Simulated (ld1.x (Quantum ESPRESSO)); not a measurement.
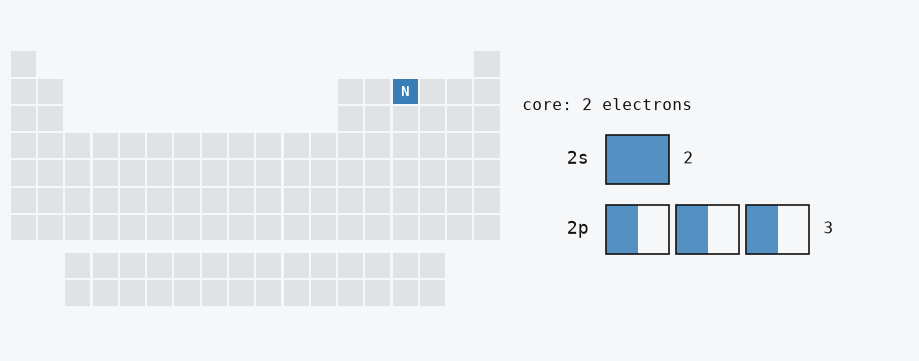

**Figure 1.** Left, the place of nitrogen in the periodic table; right, the valence shells of the reference configuration: a box for each of the 2l + 1 orbitals, shaded by the share of the shell that is filled, with the electron count at the right.

**Run report: N, pseudopotential generation**

- system: nitrogen (N, Z = 7), core [He], reference valence 2s2 2p3, valence charge 5.
- method: ultrasoft potential, BLYP, non-relativistic, made with ld1.x (Quantum ESPRESSO) 7.5

**Input**
```
 &input
   title='N', zed=7., rel=0, dft='BLYP', iswitch=3,
   config='[He] 2s2 2p3',
   nld=2, rlderiv=2.50, eminld=-3.0, emaxld=5.0, deld=0.02
 /
 &inputp
   pseudotype=3, tm=.true., lloc=-1, rcloc=0.75,
   nlcc=.true., rcore=0.55,
   file_pseudopw='N.UPF', file_wfcaegen='ae.wfc', file_wfcncgen='nc.wfc', file_beta='beta', file_chi='chi', file_wfcusgen='us.wfc'
 /
4
2S  1  0   2.00   0.00  0.55  0.75  0.0
2S  1  0   0.00  -0.70  0.55  0.75  0.0
2P  2  1   3.00   0.00  1.70  2.30  0.0
2P  2  1   0.00   0.45  1.70  2.30  0.0
 &test
   configts(1)='2s2 2p3'
 /
```

**Input of the test run**
```
 &input
   title='N', zed=7., rel=0, dft='BLYP', iswitch=2,
   config='[He] 2s2 2p3'
 /
 &test
   file_pseudo='N.UPF', nconf=8,
   configts(1)='2s2 2p3',
   configts(2)='2s2 2p2',
   configts(3)='2s2 2p1',
   configts(4)='2s2 2p0',
   configts(5)='2s1 2p3',
   configts(6)='2s1 2p4',
   configts(7)='2s0 2p5',
   configts(8)='2s1 2p0'
 /
```

Run as:
```bash
ld1.x < N.in > N.out
```

**Log**
```
     Program LD1 v.7.5
     --------------------------- All-electron run ----------------------------

     N

     atomic number is  7.00
     dft =BLYP   lsd =0 sic =0 latt =0  beta=0.20 tr2=1.0E-14
     Exchange-correlation= BLYP
                           (   1   3   1   3   0   0   0)
     mesh =1085 r(mesh) =  99.89202 a.u. xmin = -7.00 dx = 0.01250
     1 Ry =  13.60569312 eV

     n l     nl                  e(Ry)          e(Ha)          e(eV)
     1 0     1S 1( 2.00)       -28.3062       -14.1531      -385.1261
     2 0     2S 1( 2.00)        -1.3540        -0.6770       -18.4217
     2 1     2P 1( 3.00)        -0.5195        -0.2598        -7.0686

     final scf error:  7.5E-15 reached in  36 iterations

     Etot =    -108.972910 Ry,     -54.486455 Ha,   -1482.651978 eV

     Ekin =     108.667033 Ry,      54.333517 Ha,    1478.490304 eV
     Encl =    -256.151828 Ry,    -128.075914 Ha,   -3485.123170 eV
     Eh   =      51.770742 Ry,      25.885371 Ha,     704.376823 eV
     Exc  =     -13.258857 Ry,      -6.629428 Ha,    -180.395935 eV

     normalization and overlap integrals

     s(1S/1S) =  1.000000  <r> =   0.2299  <r2> =    0.0715  r(max) =   0.1483
     s(2S/2S) =  1.000000  <r> =   1.3217  <r2> =    2.1258  r(max) =   1.0041
     s(2P/2P) =  1.000000  <r> =   1.4862  <r2> =    2.9387  r(max) =   0.9671

     ------------------------ End of All-electron run ------------------------

     --------------------- Generating US pseudopotential ---------------------

      Generating local potential from pseudized AE potential:
      Matching radius rcloc =   0.7500

      Local pseudo, rcloc= 0.744 Estimated cut-off energy=    42.73 Ry

      Computing core charge for nlcc:

       r > 0.55 : true rho core
       r < 0.55 : rho core = a sin(br)/r    a=   2.25  b=   4.89

      Integrated core pseudo-charge :   0.33

      Wfc   2S  rcut= 0.551  Using Troullier-Martins method
      Wfc-us  2S rcutus= 0.744  Estimated cut-off energy=    74.44 Ry

      Wfc   2S  rcut= 0.551  Using Troullier-Martins method
      Wfc-us  2S rcutus= 0.744  Estimated cut-off energy=    75.25 Ry

      Wfc   2P  rcut= 1.697  Using Troullier-Martins method
      Wfc-us  2P rcutus= 2.291  Estimated cut-off energy=    15.32 Ry

      Wfc   2P  rcut= 1.697  Using Troullier-Martins method
      Wfc-us  2P rcutus= 2.291  Estimated cut-off energy=    29.41 Ry

     ------------------- End of pseudopotential generation -------------------

     --------------------------- All-electron run ----------------------------

     N

     atomic number is  7.00
     dft =BLYP   lsd =0 sic =0 latt =0  beta=0.20 tr2=1.0E-14
     Exchange-correlation= BLYP
                           (   1   3   1   3   0   0   0)
     mesh =1085 r(mesh) =  99.89202 a.u. xmin = -7.00 dx = 0.01250
     1 Ry =  13.60569312 eV

     n l     nl                  e(Ry)          e(Ha)          e(eV)
     1 0     1S 1( 2.00)       -28.3062       -14.1531      -385.1261
     2 0     2S 1( 2.00)        -1.3540        -0.6770       -18.4217
     2 1     2P 1( 3.00)        -0.5195        -0.2598        -7.0686

     final scf error:  7.5E-15 reached in  36 iterations

     Etot =    -108.972910 Ry,     -54.486455 Ha,   -1482.651978 eV

     Ekin =     108.667033 Ry,      54.333517 Ha,    1478.490304 eV
     Encl =    -256.151828 Ry,    -128.075914 Ha,   -3485.123170 eV
     Eh   =      51.770742 Ry,      25.885371 Ha,     704.376823 eV
     Exc  =     -13.258857 Ry,      -6.629428 Ha,    -180.395935 eV

     normalization and overlap integrals

     s(1S/1S) =  1.000000  <r> =   0.2299  <r2> =    0.0715  r(max) =   0.1483
     s(2S/2S) =  1.000000  <r> =   1.3217  <r2> =    2.1258  r(max) =   1.0041
     s(2P/2P) =  1.000000  <r> =   1.4862  <r2> =    2.9387  r(max) =   0.9671

     ------------------------ End of All-electron run ------------------------

     Computing logarithmic derivative in   2.48522
     Computing logarithmic derivative in   2.48522
     Computing the partial wave expansion
     R is outside the sphere for l=    0 j= 0.00
     R is outside the sphere for l=    0 j= 0.00
     R is outside the sphere for l=    1 j= 0.00
     R is outside the sphere for l=    1 j= 0.00

     ---------------------- Testing the pseudopotential ----------------------

     N

     atomic number is  7.00   valence charge is  5.00
     dft =BLYP   lsd =0 sic =0 latt =0  beta=0.20 tr2=1.0E-14
     mesh =1085 r(mesh) =  99.89202 xmin = -7.00 dx = 0.01250

     n l     nl             e AE (Ry)        e PS (Ry)    De AE-PS (Ry)
     1 0     2S   1( 2.00)       -1.35397       -1.35397        0.00000
     2 1     2P   1( 3.00)       -0.51953       -0.51953        0.00000

     eps = 9.7E-15  iter =  2

     Etot =    -108.972910 Ry,     -54.486455 Ha,   -1482.651978 eV
     Etotps =   -19.670027 Ry,      -9.835014 Ha,    -267.624353 eV

     Ekin =       5.831806 Ry,       2.915903 Ha,      79.345759 eV
     Encl =     -44.373388 Ry,     -22.186694 Ha,    -603.730698 eV
     Ehrt =      16.193615 Ry,       8.096807 Ha,     220.325356 eV
     Ecxc =      -5.004254 Ry,      -2.502127 Ha,     -68.086344 eV
     (Ecc =      -0.409240 Ry,      -0.204620 Ha,      -5.567998 eV)
     Epseu=       7.682194 Ry,       3.841097 Ha,     104.521574 eV

     ---------------------- End of pseudopotential test ----------------------
```

**Output of the test run (extracts)**
```
     ---------------------- Testing the pseudopotential ----------------------

     N

     atomic number is  7.00   valence charge is  5.00
     dft =BLYP   lsd =0 sic =0 latt =0  beta=0.20 tr2=1.0E-14
     mesh =1085 r(mesh) =  99.89202 xmin = -7.00 dx = 0.01250

     n l     nl             e AE (Ry)        e PS (Ry)    De AE-PS (Ry)
     1 0     2S   1( 2.00)       -1.35397       -1.35397       -0.00000
     2 1     2P   1( 3.00)       -0.51953       -0.51953       -0.00000

     eps = 9.8E-15  iter =  2

     Etot =    -108.972910 Ry,     -54.486455 Ha,   -1482.651978 eV
     Etotps =   -19.670027 Ry,      -9.835014 Ha,    -267.624353 eV

     Ekin =       5.831806 Ry,       2.915903 Ha,      79.345759 eV
     Encl =     -44.373388 Ry,     -22.186694 Ha,    -603.730698 eV
     Ehrt =      16.193615 Ry,       8.096807 Ha,     220.325356 eV
     Ecxc =      -5.004254 Ry,      -2.502127 Ha,     -68.086344 eV
     (Ecc =      -0.409240 Ry,      -0.204620 Ha,      -5.567998 eV)
     Epseu=       7.682194 Ry,       3.841097 Ha,     104.521574 eV

     ---------------------- End of pseudopotential test ----------------------

     ---------------------- Testing the pseudopotential ----------------------

     N

     atomic number is  7.00   valence charge is  5.00
     dft =BLYP   lsd =0 sic =0 latt =0  beta=0.20 tr2=1.0E-14
     mesh =1085 r(mesh) =  99.89202 xmin = -7.00 dx = 0.01250

     n l     nl             e AE (Ry)        e PS (Ry)    De AE-PS (Ry)
     1 0     2S   1( 2.00)       -2.37412       -2.36465       -0.00947  !
     2 1     2P   1( 2.00)       -1.52073       -1.50954       -0.01119  !

     eps = 9.8E-15  iter = 28

     Etot =    -107.974785 Ry,     -53.987393 Ha,   -1469.071791 eV
     Etotps =   -18.674813 Ry,      -9.337406 Ha,    -254.083774 eV
     dEtot_ae =       0.998125 Ry
     dEtot_ps =       0.995214 Ry,   Delta E=       0.002911 Ry

     Ekin =       5.617349 Ry,       2.808675 Ha,      76.427933 eV
     Encl =     -38.770776 Ry,     -19.385388 Ha,    -527.503283 eV
     Ehrt =      11.464189 Ry,       5.732094 Ha,     155.978236 eV
     Ecxc =      -4.242105 Ry,      -2.121052 Ha,     -57.716773 eV
     (Ecc =      -0.409240 Ry,      -0.204620 Ha,      -5.567998 eV)
     Epseu=       7.256529 Ry,       3.628265 Ha,      98.730113 eV

     ---------------------- End of pseudopotential test ----------------------

     ---------------------- Testing the pseudopotential ----------------------

     N

     atomic number is  7.00   valence charge is  5.00
     dft =BLYP   lsd =0 sic =0 latt =0  beta=0.20 tr2=1.0E-14
     mesh =1085 r(mesh) =  99.89202 xmin = -7.00 dx = 0.01250

     n l     nl             e AE (Ry)        e PS (Ry)    De AE-PS (Ry)
     1 0     2S   1( 2.00)       -3.60308       -3.54669       -0.05639  !
     2 1     2P   1( 1.00)       -2.76071       -2.70471       -0.05600  !

     eps = 7.8E-15  iter = 75

     Etot =    -105.852232 Ry,     -52.926116 Ha,   -1440.192985 eV
     Etotps =   -16.584201 Ry,      -8.292101 Ha,    -225.639554 eV
     dEtot_ae =       3.120678 Ry
     dEtot_ps =       3.085826 Ry,   Delta E=       0.034853 Ry

     Ekin =       5.264197 Ry,       2.632099 Ha,      71.623052 eV
     Encl =     -31.684354 Ry,     -15.842177 Ha,    -431.087595 eV
     Ehrt =       7.042772 Ry,       3.521386 Ha,      95.821789 eV
     Ecxc =      -3.354913 Ry,      -1.677456 Ha,     -45.645914 eV
     (Ecc =      -0.409240 Ry,      -0.204620 Ha,      -5.567998 eV)
     Epseu=       6.148096 Ry,       3.074048 Ha,      83.649113 eV

     ---------------------- End of pseudopotential test ----------------------

     ---------------------- Testing the pseudopotential ----------------------

     N

     atomic number is  7.00   valence charge is  5.00
     dft =BLYP   lsd =0 sic =0 latt =0  beta=0.20 tr2=1.0E-14
     mesh =1085 r(mesh) =  99.89202 xmin = -7.00 dx = 0.01250

     n l     nl             e AE (Ry)        e PS (Ry)    De AE-PS (Ry)
     1 0     2S   1( 2.00)       -4.99994       -4.96281       -0.03713  !
     2 1     2P   1( 0.00)       -4.20300       -4.20300        0.00000

     eps = 7.7E-15  iter = 56

     Etot =    -102.385892 Ry,     -51.192946 Ha,   -1393.031022 eV
     Etotps =   -13.156262 Ry,      -6.578131 Ha,    -179.000058 eV
     dEtot_ae =       6.587019 Ry
     dEtot_ps =       6.513766 Ry,   Delta E=       0.073253 Ry

     Ekin =       4.005523 Ry,       2.002762 Ha,      54.497922 eV
     Encl =     -21.101848 Ry,     -10.550924 Ha,    -287.105272 eV
     Ehrt =       3.244229 Ry,       1.622114 Ha,      44.139984 eV
     Ecxc =      -2.275184 Ry,      -1.137592 Ha,     -30.955449 eV
     (Ecc =      -0.409240 Ry,      -0.204620 Ha,      -5.567998 eV)
     Epseu=       2.971018 Ry,       1.485509 Ha,      40.422758 eV

     ---------------------- End of pseudopotential test ----------------------

     ---------------------- Testing the pseudopotential ----------------------

     N

     atomic number is  7.00   valence charge is  5.00
     dft =BLYP   lsd =0 sic =0 latt =0  beta=0.20 tr2=1.0E-14
     mesh =1085 r(mesh) =  99.89202 xmin = -7.00 dx = 0.01250

     n l     nl             e AE (Ry)        e PS (Ry)    De AE-PS (Ry)
     1 0     2S   1( 1.00)       -2.38156       -2.36446       -0.01710  !
     2 1     2P   1( 3.00)       -1.52634       -1.51659       -0.00975  !

     eps = 1.8E-14  iter =201

     Etot =    -107.120503 Ry,     -53.560251 Ha,   -1457.448689 eV
     Etotps =   -17.823451 Ry,      -8.911726 Ha,    -242.500408 eV
     dEtot_ae =       1.852408 Ry
     dEtot_ps =       1.846576 Ry,   Delta E=       0.005832 Ry

     Ekin =       5.647573 Ry,       2.823787 Ha,      76.839145 eV
     Encl =     -39.113173 Ry,     -19.556587 Ha,    -532.161830 eV
     Ehrt =      11.430066 Ry,       5.715033 Ha,     155.513966 eV
     Ecxc =      -4.242416 Ry,      -2.121208 Ha,     -57.721007 eV
     (Ecc =      -0.409240 Ry,      -0.204620 Ha,      -5.567998 eV)
     Epseu=       8.454499 Ry,       4.227249 Ha,     115.029317 eV

     ---------------------- End of pseudopotential test ----------------------

     ---------------------- Testing the pseudopotential ----------------------

     N

     atomic number is  7.00   valence charge is  5.00
     dft =BLYP   lsd =0 sic =0 latt =0  beta=0.20 tr2=1.0E-14
     mesh =1085 r(mesh) =  99.89202 xmin = -7.00 dx = 0.01250

     n l     nl             e AE (Ry)        e PS (Ry)    De AE-PS (Ry)
     1 0     2S   1( 1.00)       -1.38589       -1.37836       -0.00753  !
     2 1     2P   1( 4.00)       -0.54873       -0.54752       -0.00121

     eps = 5.1E-15  iter = 25

     Etot =    -108.137095 Ry,     -54.068548 Ha,   -1471.280136 eV
     Etotps =   -18.837218 Ry,      -9.418609 Ha,    -256.293409 eV
     dEtot_ae =       0.835815 Ry
     dEtot_ps =       0.832809 Ry,   Delta E=       0.003006 Ry

     Ekin =       5.757728 Ry,       2.878864 Ha,      78.337886 eV
     Encl =     -44.301313 Ry,     -22.150656 Ha,    -602.750068 eV
     Ehrt =      16.037318 Ry,       8.018659 Ha,     218.198821 eV
     Ecxc =      -4.960316 Ry,      -2.480158 Ha,     -67.488543 eV
     (Ecc =      -0.409240 Ry,      -0.204620 Ha,      -5.567998 eV)
     Epseu=       8.629365 Ry,       4.314683 Ha,     117.408495 eV

     ---------------------- End of pseudopotential test ----------------------

     ---------------------- Testing the pseudopotential ----------------------

     N

     atomic number is  7.00   valence charge is  5.00
     dft =BLYP   lsd =0 sic =0 latt =0  beta=0.20 tr2=1.0E-14
     mesh =1085 r(mesh) =  99.89202 xmin = -7.00 dx = 0.01250

     n l     nl             e AE (Ry)        e PS (Ry)    De AE-PS (Ry)
     1 0     2S   1( 0.00)       -1.41535       -1.39768       -0.01767  !
     2 1     2P   1( 5.00)       -0.57546       -0.57164       -0.00382

     eps = 6.6E-15  iter = 18

     Etot =    -107.298558 Ry,     -53.649279 Ha,   -1459.871249 eV
     Etotps =   -18.008810 Ry,      -9.004405 Ha,    -245.022341 eV
     dEtot_ae =       1.674353 Ry
     dEtot_ps =       1.661217 Ry,   Delta E=       0.013135 Ry

     Ekin =       5.789511 Ry,       2.894755 Ha,      78.770309 eV
     Encl =     -44.316299 Ry,     -22.158150 Ha,    -602.953966 eV
     Ehrt =      15.905587 Ry,       7.952794 Ha,     216.406537 eV
     Ecxc =      -4.935680 Ry,      -2.467840 Ha,     -67.153341 eV
     (Ecc =      -0.409240 Ry,      -0.204620 Ha,      -5.567998 eV)
     Epseu=       9.548071 Ry,       4.774035 Ha,     129.908120 eV

     ---------------------- End of pseudopotential test ----------------------

     ---------------------- Testing the pseudopotential ----------------------

     N

     atomic number is  7.00   valence charge is  5.00
     dft =BLYP   lsd =0 sic =0 latt =0  beta=0.20 tr2=1.0E-14
     mesh =1085 r(mesh) =  99.89202 xmin = -7.00 dx = 0.01250

     n l     nl             e AE (Ry)        e PS (Ry)    De AE-PS (Ry)
     1 0     2S   1( 1.00)       -6.43595       -6.71153        0.27558  !
     2 1     2P   1( 0.00)       -5.71200       -5.71200        0.00000

     eps = 5.3E-01  iter =201

     Etot =     -96.670822 Ry,     -48.335411 Ha,   -1315.273542 eV
     Etotps =    -7.120766 Ry,      -3.560383 Ha,     -96.882954 eV
     dEtot_ae =      12.302088 Ry
     dEtot_ps =      12.549261 Ry,   Delta E=      -0.247173 Ry

     Ekin =      -6.711525 Ry,      -3.355763 Ha,     -91.314956 eV
     Encl =       0.000000 Ry,       0.000000 Ha,       0.000000 eV
     Ehrt =       0.000000 Ry,       0.000000 Ha,       0.000000 eV
     Ecxc =      -0.409240 Ry,      -0.204620 Ha,      -5.567998 eV
     (Ecc =      -0.409240 Ry,      -0.204620 Ha,      -5.567998 eV)

     ---------------------- End of pseudopotential test ----------------------
```

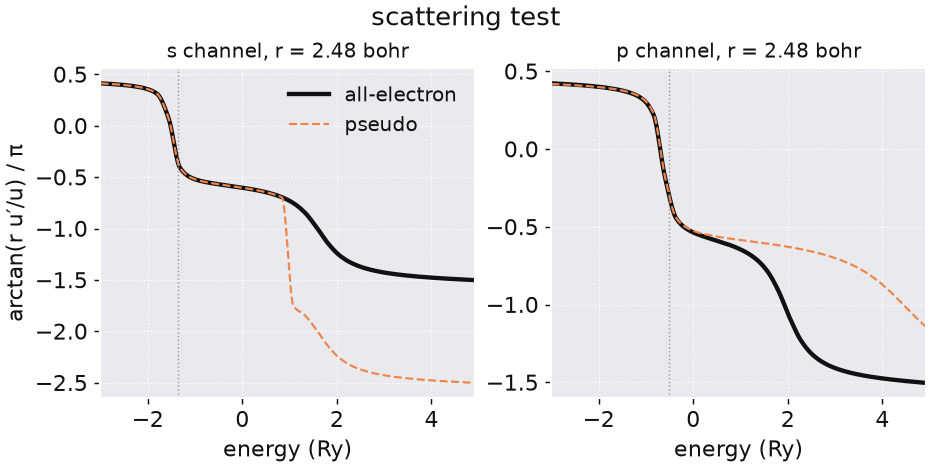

**Figure 2.** Unwrapped phase arctan(r u′/u) in units of π against energy, all-electron (solid) and pseudo (dashed); the pseudo phase is matched to the all-electron one at the reference energy. Here u = r R(r). A near-vertical step is a level narrower than the spacing of the points behind the curves. The dotted line marks the reference energy of the channel.

- Range over which the phases agree within 0.05 rad: s: up to about 0.8 Ry; p: up to about 0.2 Ry.
- First channel to depart above its reference energy: the p channel: its phase error passes 0.05 rad 0.7 Ry above its reference energy, against 2.2 Ry for s. The potential isn't sound: its overlap operator has a negative eigenvalue, -1. The p channel couldn't be tested for ghost states or cutoffs, since the overlap operator isn't positive definite there.

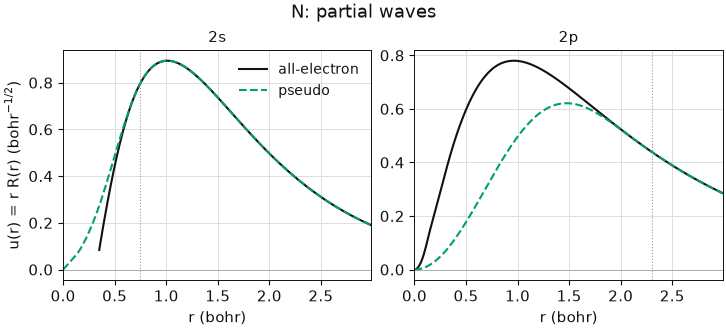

**Figure 3.** Pseudo-waves (dashed) against the all-electron radial functions (solid). Dotted lines mark the matching radii. The innermost oscillations of some all-electron curves aren't drawn. Pseudo-waves: 2s has no node; 2p has no node.

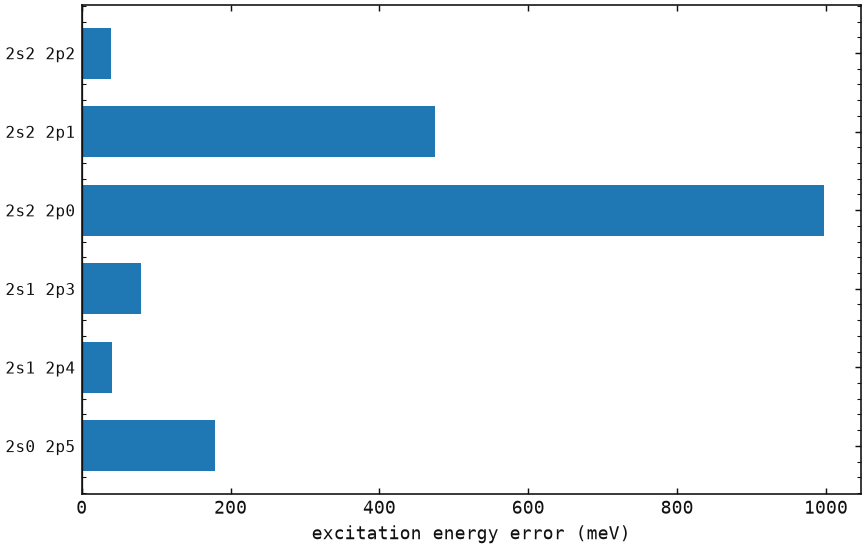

**Figure 4.** Errors, all-electron minus pseudo, of the energies of valence configurations relative to the unpolarised reference 2s2 2p3. Not all tests gave a result: 1 of 7 tests not solved.

- Worst configuration: 2s2 2p0 (charge +3): the error is +997 meV on an all-electron energy of +89.62 eV relative to the reference, or 1.1 %.
- Configurations within 10 meV and within 50 meV: 0 and 2 of 6.

**Results in brief**

- outcome: generated, but the overlap operator is not positive, so unusable
- configuration tests: 1 of 7 tests not solved
- lowest eigenvalue of the overlap operator S in a Bessel basis (separate test): -1 (p channel); it is negative, so in a basis up to 400 Ry S is not positive definite
- largest excitation error among the tests solved: +997 meV (all-electron minus pseudo) for 2s2 2p0
- clearest signs, in the scattering phases, of states that the all-electron atom lacks: s near 0.9 Ry
- range over which the phases arctan(r u′/u) at the test radius agree within 0.05 rad (a looser test near the poles than one of phase shifts): s: up to about 0.8 Ry; p: up to about 0.2 Ry
- hardware: 1 CPU thread, shared host
- wall time: 2.1 s

**Notes**

The Bessel test looks below the valence levels only. The scattering phases show an s state near 0.9 Ry, 2.2 Ry above the channel's reference energy, that the all-electron atom lacks; it spoils states at that energy. An excitation error of 997 meV in its own tests makes this a poorly transferable potential. The p channel couldn't be tested for ghost states or cutoffs, since the overlap operator isn't positive definite there.
